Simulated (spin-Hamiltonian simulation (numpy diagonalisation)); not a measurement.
# Zero-field µSR signal of a muon near ¹H

Without an applied field, a muon's spin precesses in the fields of nearby nuclear moments. The curve is computed for a muon at rest with two ¹H nuclei on opposite sides, both 1.66 Å away, averaged over a powder.

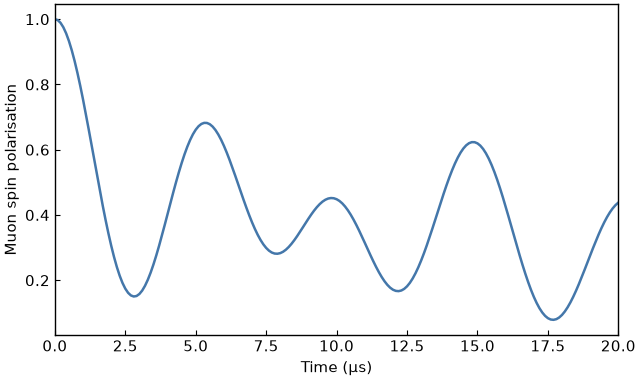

The polarisation first falls to 0.15 at 2.8 µs. The beat pattern contains several frequencies, the strongest near 0.20 and 0.14 MHz. They scale with the dipolar frequency (μ₀/4π) h γ_μ γ_n / r³, 0.083 MHz for the ¹H nuclei, and so with 1/r³: with all distances 1 % longer the oscillation would be about 3 % slower. For this arrangement of nuclei a share of 0.49 doesn't oscillate. The whole curve is multiplied by a slow Gaussian damping (0.059 µs⁻¹) that stands for all other nuclei, so it tends to zero at long times.
